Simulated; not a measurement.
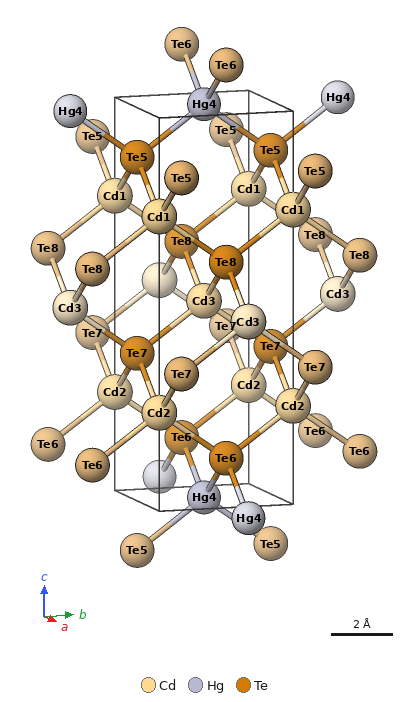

*The input geometry (ball-and-stick view of the cell of the calculation, seen slightly off an axis; neighbours outside the cell are drawn fainter; atoms are numbered from 1 in the order of the input). An atom can appear more than once, as a periodic image.*

Near neighbours in the periodic cell (some may lie outside the picture): Cd has 4 Te at 2.87 Å; Hg has 4 Te at 2.88 Å; Te has 2 Cd at 2.87 Å and 2 Hg at 2.88 Å; Te has 4 Cd at 2.87 Å.

**Single-point calculation, with input and output: Cd3HgTe4**

The run: single-point calculation of Cd3HgTe4 (8 atoms in the cell). Method and program: DFT, PBE, plane waves, PAW, no spin polarisation.

The structure was made by a generator, so it may or may not be a known phase. Figures and captions count atoms from 1; the log counts them from 0 in places.

The input:
```yaml
crystal:
  lattice:
    - [4.6873538, 0.0, 0.0]
    - [0.0, 4.6873538, 0.0]
    - [0.0, 0.0, 13.2426444]
  atoms:
    - { symbol: Cd, position: [0.0, 0.0, 0.749521] }
    - { symbol: Cd, position: [0.0, 0.0, 0.250479] }
    - { symbol: Cd, position: [0.5, 0.5, 0.5] }
    - { symbol: Hg, position: [0.5, 0.5, 0.0] }
    - { symbol: Te, position: [0.5, 0.0, 0.873964] }
    - { symbol: Te, position: [0.0, 0.5, 0.126036] }
    - { symbol: Te, position: [0.5, 0.0, 0.375277] }
    - { symbol: Te, position: [0.0, 0.5, 0.624723] }
  symmetry: { detect: false }
basis:
  ecutwfc: 420
kpoints:
  mp_grid: { grid: [8, 8, 4] }
hamiltonian:
  xc: pbe
scf:
  occupations: { method: gaussian, width: 0.01 }
output:
  forces: true
  eigenvalues: true
  stress: true
```

Machine: 4 threads of Arm Neoverse V1, 24 GiB of memory available, shared host.

Launched with:
```bash
dft run input.yaml --threads 4 --pin off --max-ram 8192MiB --backend cpu --events-out ev --progress --plain --runs-dir out
```

Log:
```
Engine: dft, aarch64-unknown-linux-gnu
Pseudopotentials: kind: paw
Pseudopotential: Cd, paw, valence charge 20, recommended cutoff 420 eV (normal), Cd.paw
Pseudopotential: Hg, paw, valence charge 20, recommended cutoff 420 eV (normal), Hg.paw
Pseudopotential: Te, paw, valence charge 16, recommended cutoff 420 eV (normal), Te.paw
Functional definition: PBE
  parameter kappa = 0.804
  parameter beta = 0.06672455060314922
  exchange = pbe_x(kappa = kappa, mu = beta*pi^2/3)
  correlation = pbe_c(beta = beta)
Crystal: 8 atoms, lattice volume = 290.958 Å³
Basis set: ecut = 420 eV, 5693 PW (Γ), exchange–correlation on 64×64×180 points (8 copies of the dense FFT grid, shifted against one another)
Bands: 87, of which v1, the nominal top of the filled ones, is band 72 counted from 1 (71 counted from 0)
Symmetry: 1 space group operations
k-points: 132 of 256 (time reversal used)
Non-local potential: Cd, projectors of the file, l = 0: 3, l = 1: 2, l = 2: 2, l = 3: 1
Non-local potential: Hg, projectors of the file, l = 0: 3, l = 1: 2, l = 2: 2, l = 3: 1
Non-local potential: Te, projectors of the file, l = 0: 2, l = 1: 2, l = 2: 2, l = 3: 2
PAW form: soft (Blöchl's): semilocal exchange-correlation on the pseudo side does not see the compensation charge
PAW one-centre angular grid: Cd, 590 points (default); XC on 64 Gauss nodes
PAW one-centre angular grid: Hg, 590 points (default); XC on 64 Gauss nodes
PAW one-centre angular grid: Te, 590 points (default); XC on 64 Gauss nodes
Initial density: superposition of atomic densities (neutral atoms: chi_scale 0, normalization atom), corrected by the library's trained network
Initial wavefunctions: pseudopotential atomic-orbital guess
Functional: x = pbe(κ = 0.804, μ = 0.2195149727645171), c = pbe(β = 0.06672455060314922)
SCF iter   1: F=—  HF=-66499.748784 eV  |F-HF|=—  |Δ(HF+E_count)|=         —  Δρ=1.32e-3  dr2=1.28e-2  ethr=1.77e-3  ⟨swp⟩=6.3  Hψ=42510  notcnv=0  defer=252
preconditioner: auto → Resta (q_TF=auto, 2.426 Å⁻¹)  ε∞=3.9  [insulator: Δε(μ)=0.162 eV  Ē_g=10.764 eV  σ=0.010 eV  W_gap=1.00  n_scr=74 (ndim 8)  ℏωp=18.5 eV  f_vac=0.207  D(μ)=0.00/eV (n_scr^D=0)  ε∞_Penn≈3.9]
SCF iter   2: F=—  HF=-66499.747818 eV  |F-HF|=—  |Δ(HF+E_count)|=   9.66e-4  Δρ=7.36e-4  dr2=3.55e-3  ethr=8.88e-6  ⟨swp⟩=3.0  Hψ=19432  notcnv=0  defer=1250
SCF iter   3: F=—  HF=-66499.747846 eV  |F-HF|=—  |Δ(HF+E_count)|=   2.75e-5  Δρ=3.18e-4  dr2=2.40e-4  ethr=2.46e-6  ⟨swp⟩=2.0  Hψ=15716  notcnv=0  defer=722
automatic band count: iteration 3 solves 83 bands in place of 87: the levels show a gap, and the empty bands left out lie too high to hold charge; the band table lists the bands solved (type scf.n_extra_bands for more)
SCF iter   4: F=—  HF=-66499.747901 eV  |F-HF|=—  |Δ(HF+E_count)|=   5.57e-5  Δρ=1.01e-4  dr2=5.47e-5  ethr=1.67e-7  ⟨swp⟩=2.0  Hψ=19185  notcnv=0  defer=722
SCF iter   5: F=—  HF=-66499.748012 eV  |F-HF|=—  |Δ(HF+E_count)|=   1.11e-4  Δρ=3.57e-5  dr2=7.15e-6  ethr=3.80e-8  ⟨swp⟩=2.0  Hψ=15413  notcnv=0  defer=722
SCF iter   6: F=—  HF=-66499.748025 eV  |F-HF|=—  |Δ(HF+E_count)|=   1.23e-5  Δρ=1.47e-5  dr2=6.72e-7  ethr=4.97e-9  ⟨swp⟩=2.0  Hψ=14986  notcnv=0  defer=722
SCF iter   7: F=—  HF=-66499.748026 eV  |F-HF|=—  |Δ(HF+E_count)|=   9.21e-7  Δρ=5.96e-6  dr2=1.08e-7  ethr=6.94e-11  ⟨swp⟩=10.8  Hψ=47896  notcnv=0
SCF iter   8: F=-66499.748026 eV  HF=-66499.748026 eV  |F-HF|=4.83e-9  |Δ(HF+E_count)|=   1.34e-7  Δρ=1.50e-6  dr2=8.80e-9  ethr=6.94e-11  ⟨swp⟩=4.5  Hψ=34845  notcnv=0
SCF 1 converged in 8 iterations: F = -66499.748026 eV  dr2 = 8.80e-9
  greatest PAW one-centre occupation: 1.000 electrons in one spin orbital (limit 2), on the Hg atom at site 3 (counted from 0), in its partial waves of l = 0
SCF converged after 8 iterations
Free energy (F): -66499.748026 eV
Harris-Foulkes:  -66499.748026 eV  (|F-HF|=4.83e-9)
Internal energy: -66499.748026 eV  (E = F + TS)
E sigma→0 (E₀):  -66499.748026 eV
Fermi energy:    6.911402 eV
--- Per-component energies (eV) ---
  E_band       = -3252.176414
  E_kinetic    = 2836.379672
  E_local      = -21655.219821  (includes V_loc(G=0)·N_el)
  E_nonlocal   = -1067.895930
  E_hartree    = 10779.176582
  E_xc         = -1245.211110
  E_vxc        = -1340.189588  (∫ρ·V_xc dr)
  E_paw        = -40844.824930  (= ΣΔE_a)
  E_vpaw       = -3583.608643  (= ΣTr[D̂ρ^β])
  E_aug_tail   = 0.000188  (compensation charges beyond the density's cutoff)
  E_ewald      = -15302.152676
  E_smearing   = -0.000000  (= −TS)
  E_closure    = -0.000000  (closes the sum)
  Σ components = -66499.748026   (vs F -66499.748026, Δ=0.00e0)
--- Forces (eV/Å), atoms counted from 1 ---
  atom   1  Cd     0.00000005    -0.00000000    -0.00111818
  atom   2  Cd     0.00000002     0.00000006     0.00111813
  atom   3  Cd     0.00000000    -0.00000001    -0.00000018
  atom   4  Hg     0.00000006    -0.00000005     0.00000051
  atom   5  Te    -0.00000001    -0.00000002    -0.00166955
  atom   6  Te     0.00000003     0.00000000     0.00166946
  atom   7  Te     0.00000001    -0.00000000    -0.00061271
  atom   8  Te     0.00000003     0.00000001     0.00061273
  max |Σ_I F_I| component: 2.21e-7 eV/Å
--- Stress (GPa, compression-positive) ---
        0.003371      -0.000000       0.000000
       -0.000000       0.003371       0.000000
        0.000000       0.000000       0.000562
  P = ⅓ Tr σ = 0.0024 GPa (0.024 kbar)
--- Band table (eV; the first three rows and the last of 132) ---
  k-point 0: bands = ["-107.4892", "-95.2630", "-95.2558", "-95.2558", "-56.3256", "-56.3248", "-56.3248", "-56.3180", "-56.3180", "-56.3177", "-56.3177", "-56.3174", "-56.3174", "-55.9484", "-55.9463", "-55.9463", "-29.3000", "-29.2999", "-29.2999", "-29.2997", "-29.2820", "-29.2819", "-29.2751", "-29.2751", "-29.2701", "-29.2701", "-29.1799", "-29.1797", "-29.1796", "-29.1796", "-29.1794", "-29.1794", "-29.1739", "-29.1739", "-29.1736", "-29.1735", "-4.1875", "-3.9338", "-3.9012", "-3.6785", "-1.3447", "-1.3447", "-1.3080", "-1.2951", "-1.2951", "-1.2497", "-1.2497", "-1.2236", "-1.1807", "-1.1752", "-1.1428", "-1.1299", "-1.1292", "-1.1235", "-0.8746", "0.3143", "0.3143", "0.5137", "0.5217", "0.6417", "2.5112", "3.8977", "4.3023", "5.0734", "5.0734", "5.7522", "5.7522", "5.8614", "5.8614", "6.8105", "6.8201", "6.8201", "7.0023", "9.1204", "9.4314", "9.4966", "9.5745", "10.1171", "10.1682", "11.3936", "11.3936", "11.3949", "13.1073"]
  k-point 1: bands = ["-107.4892", "-95.2630", "-95.2558", "-95.2558", "-56.3256", "-56.3248", "-56.3248", "-56.3180", "-56.3180", "-56.3177", "-56.3177", "-56.3174", "-56.3174", "-55.9484", "-55.9463", "-55.9463", "-29.3000", "-29.2999", "-29.2999", "-29.2997", "-29.2820", "-29.2819", "-29.2750", "-29.2750", "-29.2701", "-29.2701", "-29.1799", "-29.1797", "-29.1796", "-29.1796", "-29.1794", "-29.1794", "-29.1739", "-29.1739", "-29.1736", "-29.1735", "-4.1735", "-4.0066", "-3.8244", "-3.6963", "-1.3446", "-1.3446", "-1.3144", "-1.2955", "-1.2955", "-1.2494", "-1.2494", "-1.2227", "-1.1831", "-1.1665", "-1.1428", "-1.1300", "-1.1235", "-1.1205", "-0.8841", "0.3143", "0.3143", "0.5081", "0.5177", "0.6417", "2.6169", "3.5175", "4.7524", "5.1227", "5.1227", "5.5064", "5.5064", "6.1390", "6.1390", "6.1747", "6.7307", "6.7307", "7.6440", "8.9580", "9.3265", "9.4835", "9.6241", "9.9858", "10.4133", "11.2024", "11.5318", "11.5318", "12.4602"]
  k-point 2: bands = ["-107.4892", "-95.2630", "-95.2558", "-95.2558", "-56.3256", "-56.3248", "-56.3248", "-56.3180", "-56.3180", "-56.3177", "-56.3177", "-56.3174", "-56.3174", "-55.9484", "-55.9463", "-55.9463", "-29.3000", "-29.2999", "-29.2999", "-29.2997", "-29.2820", "-29.2819", "-29.2751", "-29.2751", "-29.2701", "-29.2701", "-29.1799", "-29.1797", "-29.1796", "-29.1796", "-29.1794", "-29.1794", "-29.1739", "-29.1739", "-29.1736", "-29.1735", "-4.1528", "-4.0531", "-3.7485", "-3.7464", "-1.3444", "-1.3444", "-1.3199", "-1.2959", "-1.2959", "-1.2492", "-1.2492", "-1.2221", "-1.1839", "-1.1616", "-1.1428", "-1.1300", "-1.1235", "-1.1092", "-0.8947", "0.3143", "0.3143", "0.4996", "0.5168", "0.6417", "2.7895", "3.2125", "5.2386", "5.2386", "5.2534", "5.3071", "5.3071", "5.6289", "6.3848", "6.3848", "6.5601", "6.5601", "8.1801", "8.5790", "9.2910", "9.4383", "9.7430", "9.8611", "10.7679", "10.8373", "11.8980", "11.8980", "11.9245"]
  k-point 131: bands = ["-107.4892", "-95.2630", "-95.2558", "-95.2558", "-56.3256", "-56.3248", "-56.3248", "-56.3180", "-56.3180", "-56.3177", "-56.3177", "-56.3174", "-56.3174", "-55.9484", "-55.9464", "-55.9464", "-29.3004", "-29.2998", "-29.2994", "-29.2994", "-29.2821", "-29.2821", "-29.2754", "-29.2751", "-29.2697", "-29.2697", "-29.1799", "-29.1798", "-29.1795", "-29.1794", "-29.1792", "-29.1792", "-29.1738", "-29.1738", "-29.1736", "-29.1736", "-3.6862", "-3.6862", "-3.6732", "-3.6732", "-1.2474", "-1.2473", "-1.2437", "-1.2437", "-1.2273", "-1.2114", "-1.1942", "-1.1815", "-1.1420", "-1.1325", "-1.1260", "-1.0116", "-1.0116", "-0.6946", "-0.6946", "0.4649", "0.4756", "0.5827", "0.7762", "0.7762", "2.0408", "2.7567", "2.7625", "2.8182", "4.8380", "4.8397", "4.9166", "4.9166", "4.9276", "4.9347", "4.9490", "4.9490", "9.3310", "9.9636", "9.9730", "10.1086", "10.1237", "10.1237", "10.2742", "10.2742", "13.9673", "14.0107", "14.0107"]
```

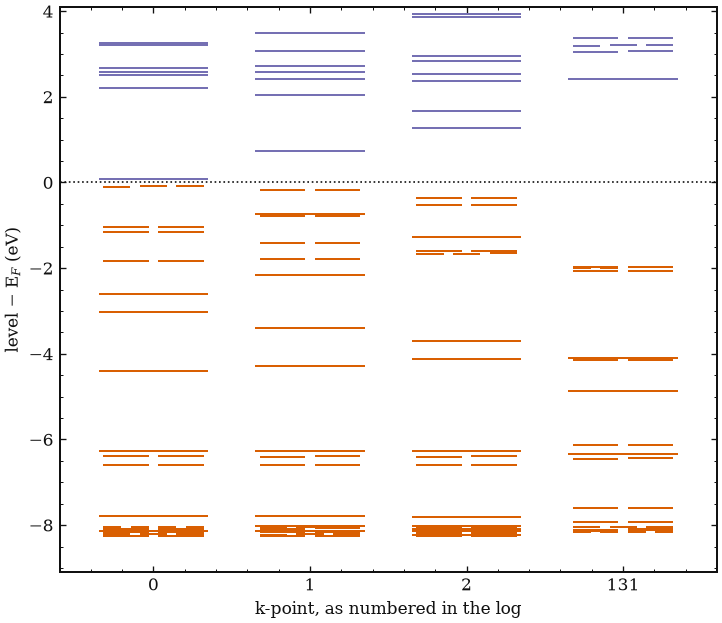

*Kohn–Sham levels near the Fermi level (dotted) at the few k-points that the log prints; levels within 0.02 eV of each other stand side by side.*

Among these points the highest filled and lowest empty levels are 0.18 eV apart, which is the gap on the mesh.

Results in brief:

- outcome: converged
- space group (tolerance 0.01 Å): P-4m2 (115)
- electrons treated: 144
- free energy: −66499.7480 eV
- Fermi energy: 6.911 eV
- gap on the k-point mesh: 0.18 eV
- pressure: 0.00 GPa
- largest force (length of the vector): 0.002 eV/Å
- wall time: 83 s (CPU time 5.5 min)
- peak memory: 2.3 GiB

Remarks:

Settings chosen away from the usual ones: crystal.symmetry set to {"detect": false}. Spin–orbit coupling is left out, which matters for Hg.
